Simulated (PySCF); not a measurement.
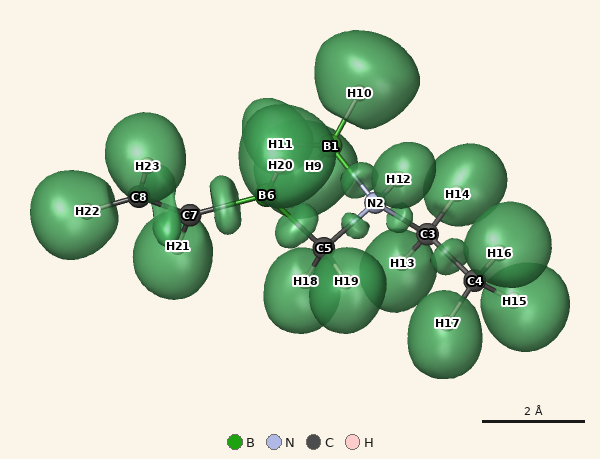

Figure 1: C₅H₁₅B₂N. Isosurface of the ELF at 0.85 (green), seen at a tilt. Core shells and regions of very low density are left out.

Geometry: GFN2-xTB.

Theory: PBE0/pcSseg-1, SCF density, gas phase, non-relativistic (PySCF 2.14.0).

Input

```
{"job": {"kind": "nmr", "xc": "PBE0", "basis": "pcSseg-1"}, "charge": 0, "multiplicity": 1}
B     -0.187257    -1.676940     0.105825
N     -0.882919    -0.244686     0.300400
C     -2.263135    -0.150174    -0.180400
C     -2.938565     1.160998     0.199598
C      0.089990     0.682846    -0.302657
B      1.509490     0.043139     0.178600
C      2.683603     0.024200    -0.869229
C      3.974095     0.097433    -0.568760
H     -0.383364    -2.071260    -0.991223
H     -0.499798    -2.416147     0.977315
H      1.028433    -1.350810     0.213615
H     -0.878369    -0.062883     1.301727
H     -2.243769    -0.266565    -1.266477
H     -2.820721    -0.993123     0.237639
H     -3.971597     1.155655    -0.137553
H     -2.933032     1.299347     1.279729
H     -2.435895     2.007500    -0.261662
H     -0.035450     0.632787    -1.385288
H     -0.098159     1.714518     0.007489
H      1.787431     0.235964     1.311993
H      2.430462    -0.061232    -1.923027
H      4.757687     0.083093    -1.312652
H      4.306084     0.183324     0.454194
```

Launched as:

```sh
OMP_NUM_THREADS=1 python probes_run.py task.json out
```

### Describe the localisation domains.

The ELF exceeds this value in two regions between bonded B–C atoms (shared pairs), one region between bonded B–N atoms (shared pairs), two regions between bonded C–C atoms (shared pairs), two regions between bonded C–N atoms (shared pairs) and 15 regions around hydrogen nuclei. Profiles from the grid: C–C (1.33 Å): the ELF peaks at about 0.90 between the atoms (a short, multiple covalent bond). C–N (1.46 Å): the ELF peaks at about 0.95 between the atoms; a shared electron pair.

Timing: the PBE0/pcSseg-1 NMR shielding run behind this (23 atoms in its input) needed 87 s (wall time) on one thread of Arm Neoverse N1, with a peak memory of 1 GiB. The host was shared with other jobs.
